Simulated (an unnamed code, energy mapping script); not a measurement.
# Spin model of VSe in a distorted zinc-blende structure from collinear orders, part 2 of 3

Aim: the exchange couplings of VSe in a distorted zinc-blende structure from the energies of a few collinear orders, and the ordering temperature that they give.

PBE with U = 0.64 eV on V d, ortho-atomic projectors; plane waves, U on orthogonalised atomic orbitals unless named otherwise, collinear spin, no spin–orbit coupling.

So far. Step 4 (Order 1: parallel, cell A of 4 atoms): The run ends ferromagnetic.

### 5. Order 2: compensated +−, cell A of 4 atoms

This order reverses 4 of the 6 neighbours at 4.03 Å, 4 of the 6 neighbours at 4.19 Å and 0 of the 6 neighbours at 5.82 Å, counted for an average magnetic atom.

Contents of input.yaml:

```yaml
crystal:
  lattice:
    - [-0.110797161, -2.850924394, 2.850924394]
    - [0.0, -2.961721555, -2.961721555]
    - [5.812645949, 0.110797161, -0.110797161]
  atoms:
    - { symbol: V, position: [0.011296194, 0.0, 0.005648097], spin: 2.0 }
    - { symbol: V, position: [0.511296194, 0.5, 0.505648097], spin: -2.0 }
    - { symbol: Se, position: [0.488703806, 0.0, 0.744351903] }
    - { symbol: Se, position: [0.988703806, 0.5, 0.244351903] }
magnetization:
  spin_polarized: true
kpoints:
  mp_grid: { grid: [10, 9, 7] }
hamiltonian:
  xc: pbe
  hubbard:
    sites:
      - { species: V, l: d, u_eff: 0.64 }
      - { site: 0, l: d, u_eff: 0.64, starting_ns: [{ spin: up, occupation_matrix: v1_major }, { spin: down, occupation_matrix: v1_minor }] }
      - { site: 1, l: d, u_eff: 0.64, starting_ns: [{ spin: up, occupation_matrix: v1_minor }, { spin: down, occupation_matrix: v1_major }] }
    projectors: ortho-atomic
    occupation_matrices:
      v1_major:
        matrix:
          - [0.904, -0.01, 0.01, 0.0, 0.02]
          - [-0.01, 0.54, 0.025, -0.018, -0.025]
          - [0.01, 0.025, 0.54, -0.018, 0.025]
          - [0.0, -0.018, -0.018, 0.904, 0.0]
          - [0.02, -0.025, 0.025, 0.0, 0.54]
      v1_minor:
        matrix:
          - [0.039, 0.002, -0.002, 0.0, -0.005]
          - [0.002, 0.1, -0.003, 0.004, 0.003]
          - [-0.002, -0.003, 0.1, 0.004, -0.003]
          - [0.0, 0.004, 0.004, 0.039, 0.0]
          - [-0.005, 0.003, -0.003, 0.0, 0.1]
scf:
  occupations: { method: fermi_dirac, width: 0.05 }
output:
  eigenvalues: true
  write_density: true
  write_potential: true
  elf: true
  volumetric_format: npy
```

Run with:

```sh
dft run input.yaml --threads 4 --pin off --max-ram 8192MiB --backend cpu --events-out ev --progress --plain --runs-dir out
```

Numbers of over 12 decimals in the logs are rounded to 6 here.

The log of the run:

```text
[...]
Crystal: 4 atoms, lattice volume = 98.087 Å³
Basis set: ecut = 420 eV, 1887 PW (Γ)
Bands: 38, of which v1, the nominal top of the filled ones, is band 29 counted from 1 (28 counted from 0)
Symmetry: 1 space group operations
k-points: 316 of 630 (time reversal used)
[...]
Starting moments: Σ|m| = 4 μB on 2 of 4 sites
[...]
the translation (0.5, 0.5, 0.5) carries every atom to within crystal.symmetry.tolerance of an atom of its element with the starting moment reversed, but both spin channels are solved: the dense FFT box has an odd point count along it
SCF iter   1: F=—  HF=-16767.270559 eV  |F-HF|=—  |Δ(HF+E_count)|=         —  Δρ=8.90e-2 (↑8.90e-2 ↓8.90e-2)  dr2=3.63e1  dr2_m=1.19e0  M=-0.000 μB ∫|m|=5.904 μB  β_m=1.00  ethr=3.10e-3  ⟨swp⟩=5.4  Hψ=80522  notcnv=0  defer=136
[...]
SCF iter  22: F=-16762.987121 eV  HF=-16762.987121 eV  |F-HF|=1.99e-9  |Δ(HF+E_count)|=   1.98e-7  Δρ=2.41e-6 (↑2.38e-6 ↓2.41e-6)  dr2=7.74e-9  dr2_m=2.21e-9  M=-0.000 μB ∫|m|=5.366 μB  ethr=1.23e-10  ⟨swp⟩=1.0  Hψ=68356  notcnv=0
SCF 1 converged in 22 iterations: F = -16762.987121 eV  dr2 = 7.74e-9
[...]
SCF converged after 22 iterations
Magnetization: -0.0000 μB (29.0000 up, 29.0000 down)
Absolute magnetization: 5.3691 μB (∫|ρ↑−ρ↓|, with the PAW one-centre terms)
[...]
Per-site moments (μB) at R_I (Å): [(2.128097, 1.038199), (-2.128099, 1.038199), (0.00244788, 1.038199), (-0.00244738, 1.038199)]
Free energy (F): -16762.987121 eV
[...]
Internal energy: -16762.960615 eV  (E = F + TS)
E sigma→0 (E₀):  -16762.973868 eV
Entropy (-TS):   -0.026506 eV (-6.626 meV/atom)
Fermi energy:    8.612940 eV
[...]
--- Specified on-site occupations, and those of the state reported ---
  electrons in the specified blocks: 7.6120 specified, 7.6161 found
[...]
--- Band table (eV; the first three rows and the last of 632) ---
  k-point 0 ↑: bands = [... 25 lower, 5.5303, 7.5099, 7.6357, 8.1183, 9.3923, 9.4955, 9.8593, 10.4137, ... 5 higher]
  k-point 1 ↑: bands = [... 25 lower, 5.5155, 7.5115, 7.5311, 8.3161, 9.4497, 9.5542, 10.0536, 10.4689, ... 5 higher]
  k-point 2 ↑: bands = [... 25 lower, 5.4956, 7.4125, 7.5151, 8.6435, 9.5967, 9.6912, 10.4765, 10.6906, ... 5 higher]
  k-point 315 ↓: bands = [... 25 lower, 5.4269, 7.6847, 7.7772, 7.9413, 8.0473, 8.8340, 9.8995, 9.9431, ... 5 higher]
Occupation matrices written to <dir>
```

Run time: 2.7 min. Hardware: 4 threads of Arm Neoverse V1, shared host; peak memory 2 GiB.

Spin moment in the sphere by atom:

```tsv
atom	spin moment in the sphere (μB)
V1	2.13
V2	-2.13
Se3	0.00
Se4	0.00
```

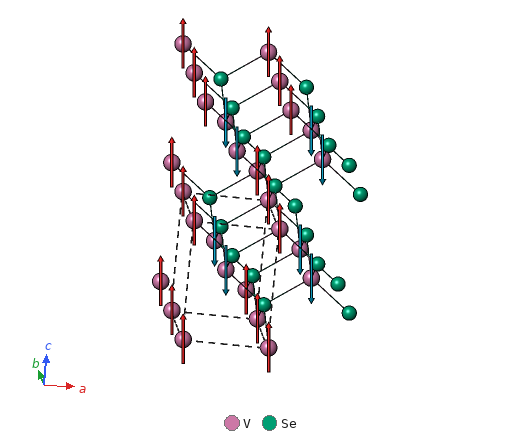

Spin moment in the sphere as arrows, the longest 2.13 μB. Up and down stand for the sign. Arrows give size and sign along the axis of quantisation, drawn up and down the page. The two directions have two colours. Bonds to atoms that aren't drawn are left out. 2×2×2 cells are drawn. Some periodic images of atoms are drawn too.

The run ends antiferromagnetic, 143.75 meV a magnetic atom above the parallel order of its cell, a difference that unlike orbital or electronic states can set, not exchange alone (energies taken at zero occupation width, not the printed F).

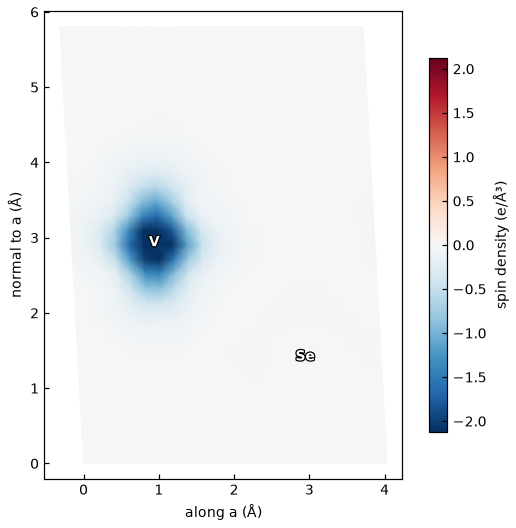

Spin density in the ac plane at fractional y = 0.500, with atoms of V and Se within 0.2 Å of it. The map starts off the cell's origin, so that atoms lie inside it.

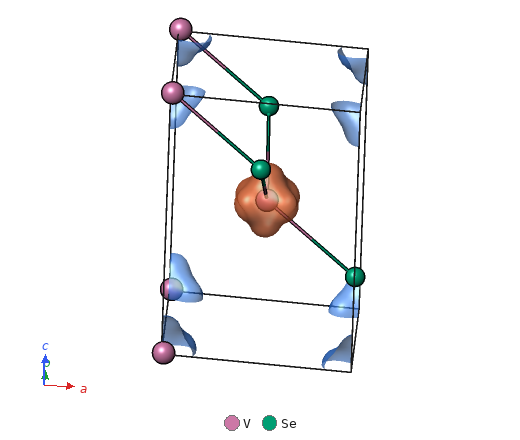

Surfaces of spin density = ±0.47 e/Å³, which hold about 50 % of the integral of its size. The two colours are the two signs. Bonds to atoms that aren't drawn are left out.

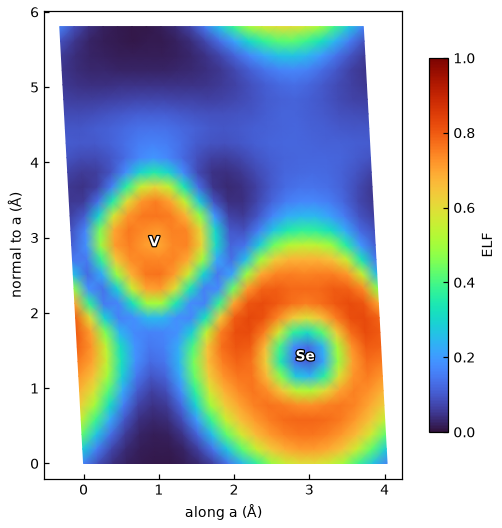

ELF in the ac plane at fractional y = 0.500, with atoms of V and Se within 0.2 Å of it. It is the smooth field of the valence electrons, not physical close to the nuclei. The map starts off the cell's origin, so that atoms lie inside it.

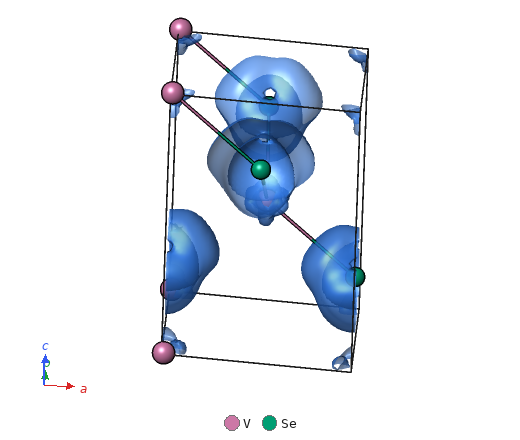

Surface of ELF = 0.75. Bonds to atoms that aren't drawn are left out.

### 6. A changed input

The input is changed once more, to see how this run answers a poor choice.

input.yaml: that of step 5 with these lines changed.

```diff
@@ -39,7 +39,5 @@
   occupations: { method: fermi_dirac, width: 0.05 }
+  max_iter: 75
 output:
   eigenvalues: true
-  write_density: true
-  write_potential: true
-  elf: true
-  volumetric_format: npy
+accuracy: 2.5
```

The log of the run:

```text
Error: YAML parse error: error: line 43 column 1: unknown variant `2.5`, expected one of low, medium, high
  --> <input>:43:1
   |
41 | output:
42 |   eigenvalues: true
43 | accuracy: 2.5
   | ^ unknown variant `2.5`, expected one of low, medium, high
```

The job ended after 0.02 s (4 threads; peak memory 0.024 GiB).

The input was rejected at the start.

The program's message: “Error: YAML parse error: error: line 43 column 1: unknown variant `2.5`, expected one of low, medium, high”

The change that led to it: accuracy = 2.5.

### 7. Parallel start in cell B (4 atoms)

A new cell needs its own zero of energy.

This run holds the same structure in another cell (b 4.189 → 4.033 Å, c 5.815 → 7.166 Å, α 90.0 → 92.5°, β 93.1 → 105.0°, γ 90.0 → 117.4°).

Contents of input.yaml:

```yaml
crystal:
  lattice:
    - [-2.850924394, -0.110797161, -2.850924394]
    - [2.850924394, -2.850924394, -0.110797161]
    - [-3.072518716, -2.850924394, 5.812645949]
  atoms:
    - { symbol: V, position: [0.994351903, 0.508472146, 0.502824048], spin: 2.0 }
    - { symbol: V, position: [0.994351903, 0.008472146, 0.002824049], spin: 2.0 }
    - { symbol: Se, position: [0.255648097, 0.616527854, 0.872175951] }
    - { symbol: Se, position: [0.255648097, 0.116527854, 0.372175952] }
magnetization:
  spin_polarized: true
kpoints:
  mp_grid: { grid: [12, 12, 12] }
hamiltonian:
  xc: pbe
  hubbard:
    sites:
      - { species: V, l: d, u_eff: 0.64 }
      - { site: 0, l: d, u_eff: 0.64, starting_ns: [{ spin: up, occupation_matrix: v1_major }, { spin: down, occupation_matrix: v1_minor }] }
      - { site: 1, l: d, u_eff: 0.64, starting_ns: [{ spin: up, occupation_matrix: v1_major }, { spin: down, occupation_matrix: v1_minor }] }
    projectors: ortho-atomic
    occupation_matrices:
      v1_major:
        matrix:
          - [0.904, -0.01, 0.01, 0.0, 0.02]
          - [-0.01, 0.54, 0.025, -0.018, -0.025]
          - [0.01, 0.025, 0.54, -0.018, 0.025]
          - [0.0, -0.018, -0.018, 0.904, 0.0]
          - [0.02, -0.025, 0.025, 0.0, 0.54]
      v1_minor:
        matrix:
          - [0.039, 0.002, -0.002, 0.0, -0.005]
          - [0.002, 0.1, -0.003, 0.004, 0.003]
          - [-0.002, -0.003, 0.1, 0.004, -0.003]
          - [0.0, 0.004, 0.004, 0.039, 0.0]
          - [-0.005, 0.003, -0.003, 0.0, 0.1]
scf:
  occupations: { method: fermi_dirac, width: 0.05 }
output:
  eigenvalues: true
```

The log of the run:

```text
[...]
Crystal: 4 atoms, lattice volume = 98.087 Å³
Basis set: ecut = 420 eV, 1891 PW (Γ)
Bands: 38, of which v1, the nominal top of the filled ones, is band 29 counted from 1 (28 counted from 0)
Symmetry: 2 space group operations
k-points: 868 of 1728 (time reversal used)
[...]
Starting moments: Σ|m| = 4 μB on 2 of 4 sites
[...]
k-point 0 ↑: bands = [... 25 lower, 5.1532, 7.5344, 7.5346, 7.6539, 7.8556, 8.2384, 9.5092, 9.5595, ... 5 higher]
  k-point 1 ↑: bands = [... 25 lower, 5.1494, 7.5313, 7.5343, 7.6430, 7.8439, 8.2681, 9.5472, 9.5906, ... 5 higher]
  k-point 2 ↑: bands = [... 25 lower, 5.1429, 7.5225, 7.5347, 7.6142, 7.8095, 8.3589, 9.6405, 9.6791, ... 5 higher]
  k-point 867 ↓: bands = [... 25 lower, 5.5885, 9.1482, 10.5428, 10.5433, 10.8955, 10.8956, 10.9521, 10.9788, ... 5 higher]
Occupation matrices written to <dir>
[key lines of the parts left out:]
SCF converged after 15 iterations
Magnetization: 5.9995 μB (31.9998 up, 26.0002 down)
Free energy (F): -16763.275511 eV
Fermi energy:    8.899860 eV
```

Wall time 4.5 min (4 threads); peak memory 4.8 GiB; 18 min of CPU time.

The run ends ferromagnetic. For each magnetic atom its energy differs from the parallel run of the first cell by -0.36 meV, an error that one common reference would have brought in.

### 8. Order 4: compensated +−, cell B of 4 atoms

This order reverses 2 of the 6 neighbours at 4.03 Å, 4 of the 6 neighbours at 4.19 Å and 6 of the 6 neighbours at 5.82 Å, counted for an average magnetic atom.

input.yaml: that of step 7 with these lines changed.

```diff
@@ -7,3 +7,3 @@
     - { symbol: V, position: [0.994351903, 0.508472146, 0.502824048], spin: 2.0 }
-    - { symbol: V, position: [0.994351903, 0.008472146, 0.002824049], spin: 2.0 }
+    - { symbol: V, position: [0.994351903, 0.008472146, 0.002824049], spin: -2.0 }
     - { symbol: Se, position: [0.255648097, 0.616527854, 0.872175951] }
@@ -20,3 +20,3 @@
       - { site: 0, l: d, u_eff: 0.64, starting_ns: [{ spin: up, occupation_matrix: v1_major }, { spin: down, occupation_matrix: v1_minor }] }
-      - { site: 1, l: d, u_eff: 0.64, starting_ns: [{ spin: up, occupation_matrix: v1_major }, { spin: down, occupation_matrix: v1_minor }] }
+      - { site: 1, l: d, u_eff: 0.64, starting_ns: [{ spin: up, occupation_matrix: v1_minor }, { spin: down, occupation_matrix: v1_major }] }
     projectors: ortho-atomic
```

The log of the run:

```text
[...]
Crystal: 4 atoms, lattice volume = 98.087 Å³
Basis set: ecut = 420 eV, 1891 PW (Γ)
Bands: 38, of which v1, the nominal top of the filled ones, is band 29 counted from 1 (28 counted from 0)
Symmetry: 1 space group operations
k-points: 868 of 1728 (time reversal used)
[...]
Starting moments: Σ|m| = 4 μB on 2 of 4 sites
[...]
k-point 0 ↑: bands = [... 25 lower, 5.5497, 7.5123, 7.6215, 9.0138, 9.8708, 9.9378, 10.1209, 10.5540, ... 5 higher]
  k-point 1 ↑: bands = [... 25 lower, 5.5496, 7.5067, 7.6166, 9.0312, 9.9268, 9.9324, 10.1098, 10.5743, ... 5 higher]
  k-point 2 ↑: bands = [... 25 lower, 5.5503, 7.4915, 7.6034, 9.0846, 9.9184, 10.0335, 10.1303, 10.6306, ... 5 higher]
  k-point 867 ↓: bands = [... 25 lower, 5.4379, 7.7058, 7.7601, 8.0486, 8.8538, 9.1288, 10.0428, 10.5174, ... 5 higher]
Occupation matrices written to <dir>
[key lines of the parts left out:]
SCF converged after 18 iterations
Magnetization: -0.0000 μB (29.0000 up, 29.0000 down)
Free energy (F): -16763.094111 eV
Fermi energy:    8.617164 eV
```

Run time: 4.9 min. Hardware: 4 threads; peak memory 4.9 GiB; 19 min of CPU time.

The run ends antiferromagnetic, 90.40 meV a magnetic atom above the parallel order of its cell, a difference that unlike orbital or electronic states can set, not exchange alone (energies taken at zero occupation width, not the printed F).

### 9. Run 5 (parallel; cell C, 4 atoms)

The parallel order again, as the reference for this cell.

This run holds the same structure in another cell (a 4.033 → 4.189 Å, b 4.033 → 4.189 Å, c 7.166 → 6.894 Å, α 92.5 → 72.3°, β 105.0 → 72.3°, γ 117.4 → 60.0°).

Contents of input.yaml:

```yaml
crystal:
  lattice:
    - [0.0, 2.961721555, 2.961721555]
    - [2.961721555, 2.961721555, 0.0]
    - [-2.740127233, 5.701848788, -2.740127233]
  atoms:
    - { symbol: V, position: [0.002824048, 0.002824048, 0.991527854], spin: 2.0 }
    - { symbol: V, position: [0.502824048, 0.502824048, 0.491527854], spin: 2.0 }
    - { symbol: Se, position: [0.372175952, 0.372175952, 0.883472146] }
    - { symbol: Se, position: [0.872175951, 0.872175951, 0.383472146] }
magnetization:
  spin_polarized: true
kpoints:
  mp_grid: { grid: [11, 11, 11] }
hamiltonian:
  xc: pbe
  hubbard:
    sites:
      - { species: V, l: d, u_eff: 0.64 }
      - { site: 0, l: d, u_eff: 0.64, starting_ns: [{ spin: up, occupation_matrix: v1_major }, { spin: down, occupation_matrix: v1_minor }] }
      - { site: 1, l: d, u_eff: 0.64, starting_ns: [{ spin: up, occupation_matrix: v1_major }, { spin: down, occupation_matrix: v1_minor }] }
    projectors: ortho-atomic
    occupation_matrices:
      v1_major:
        matrix:
          - [0.904, -0.01, 0.01, 0.0, 0.02]
          - [-0.01, 0.54, 0.025, -0.018, -0.025]
          - [0.01, 0.025, 0.54, -0.018, 0.025]
          - [0.0, -0.018, -0.018, 0.904, 0.0]
          - [0.02, -0.025, 0.025, 0.0, 0.54]
      v1_minor:
        matrix:
          - [0.039, 0.002, -0.002, 0.0, -0.005]
          - [0.002, 0.1, -0.003, 0.004, 0.003]
          - [-0.002, -0.003, 0.1, 0.004, -0.003]
          - [0.0, 0.004, 0.004, 0.039, 0.0]
          - [-0.005, 0.003, -0.003, 0.0, 0.1]
scf:
  occupations: { method: fermi_dirac, width: 0.05 }
output:
  eigenvalues: true
```

The log of the run:

```text
[...]
Crystal: 4 atoms, lattice volume = 98.087 Å³
Basis set: ecut = 420 eV, 1893 PW (Γ)
Bands: 38, of which v1, the nominal top of the filled ones, is band 29 counted from 1 (28 counted from 0)
Symmetry: 4 space group operations
k-points: 366 of 1331 (time reversal used)
[...]
Starting moments: Σ|m| = 4 μB on 2 of 4 sites
[...]
k-point 0 ↑: bands = [... 25 lower, 5.1533, 7.5343, 7.5343, 7.8030, 7.8030, 8.4841, 9.5093, 9.8308, ... 5 higher]
  k-point 1 ↑: bands = [... 25 lower, 5.0992, 7.5313, 7.5313, 7.7850, 7.7850, 8.5253, 9.5724, 9.8645, ... 5 higher]
  k-point 2 ↑: bands = [... 25 lower, 4.9505, 7.5242, 7.5242, 7.7375, 7.7375, 8.6458, 9.7287, 9.9585, ... 5 higher]
  k-point 365 ↓: bands = [... 25 lower, 5.6952, 9.1686, 10.2332, 10.4584, 10.5816, 10.9045, 10.9379, 11.1348, ... 5 higher]
Occupation matrices written to <dir>
[key lines of the parts left out:]
SCF converged after 15 iterations
Magnetization: 5.9995 μB (31.9998 up, 26.0002 down)
Free energy (F): -16763.274873 eV
Fermi energy:    8.898770 eV
```

The job ended after 1.8 min (4 threads; peak memory 2.2 GiB).

The run ends ferromagnetic. For each magnetic atom its energy differs from the parallel run of the first cell by 0.10 meV, an error that one common reference would have brought in.

### 10. Order 6: compensated +−, cell C of 4 atoms

This order reverses 6 of the 6 neighbours at 4.03 Å, 0 of the 6 neighbours at 4.19 Å and 6 of the 6 neighbours at 5.82 Å, counted for an average magnetic atom.

input.yaml: that of step 9 with these lines changed.

```diff
@@ -7,3 +7,3 @@
     - { symbol: V, position: [0.002824048, 0.002824048, 0.991527854], spin: 2.0 }
-    - { symbol: V, position: [0.502824048, 0.502824048, 0.491527854], spin: 2.0 }
+    - { symbol: V, position: [0.502824048, 0.502824048, 0.491527854], spin: -2.0 }
     - { symbol: Se, position: [0.372175952, 0.372175952, 0.883472146] }
@@ -20,3 +20,3 @@
       - { site: 0, l: d, u_eff: 0.64, starting_ns: [{ spin: up, occupation_matrix: v1_major }, { spin: down, occupation_matrix: v1_minor }] }
-      - { site: 1, l: d, u_eff: 0.64, starting_ns: [{ spin: up, occupation_matrix: v1_major }, { spin: down, occupation_matrix: v1_minor }] }
+      - { site: 1, l: d, u_eff: 0.64, starting_ns: [{ spin: up, occupation_matrix: v1_minor }, { spin: down, occupation_matrix: v1_major }] }
     projectors: ortho-atomic
```

The log of the run:

```text
[...]
Crystal: 4 atoms, lattice volume = 98.087 Å³
Basis set: ecut = 420 eV, 1893 PW (Γ)
Bands: 38, of which v1, the nominal top of the filled ones, is band 29 counted from 1 (28 counted from 0)
Symmetry: 2 space group operations
k-points: 366 of 1331 (time reversal used)
[...]
Starting moments: Σ|m| = 4 μB on 2 of 4 sites
[...]
k-point 0 ↑: bands = [... 25 lower, 5.3810, 7.5986, 7.5986, 9.2077, 9.8890, 10.1177, 10.1177, 10.7158, ... 5 higher]
  k-point 1 ↑: bands = [... 25 lower, 5.3253, 7.5905, 7.5905, 9.2301, 9.9730, 10.0954, 10.0954, 10.7500, ... 5 higher]
  k-point 2 ↑: bands = [... 25 lower, 5.2357, 7.5690, 7.5690, 9.2993, 10.0440, 10.0440, 10.1967, 10.8348, ... 5 higher]
  k-point 365 ↓: bands = [... 25 lower, 5.4909, 7.6422, 7.7845, 7.9161, 8.8063, 9.0699, 9.9729, 10.3026, ... 5 higher]
Occupation matrices written to <dir>
[key lines of the parts left out:]
SCF converged after 20 iterations
Magnetization: 0.0000 μB (29.0000 up, 29.0000 down)
Free energy (F): -16763.077757 eV
Fermi energy:    8.663843 eV
```

It took 72 s on 4 threads; peak memory 2 GiB; 4.8 min of CPU time.

The run ends antiferromagnetic, 98.26 meV a magnetic atom above the parallel order of its cell, a difference that unlike orbital or electronic states can set, not exchange alone (energies taken at zero occupation width, not the printed F).

[end of part 2 of 3]

[Logs and program files are shortened in this print: banners, set-up blocks, solver, clock and traceback lines can be left out without a mark of their own.]

[Logs are printed without paths, hosts, clocks, repeated set-up lines and the standing remarks that a program may print on its own settings, such as how far it seeks lower states.]

[Hosts, paths, dates, database ids (printed as entryN), source tags and the programs' standing remarks are cut or masked in the printed files.]

[Where a cell is said to come from a database of computed structures, the database is the Materials Project.]
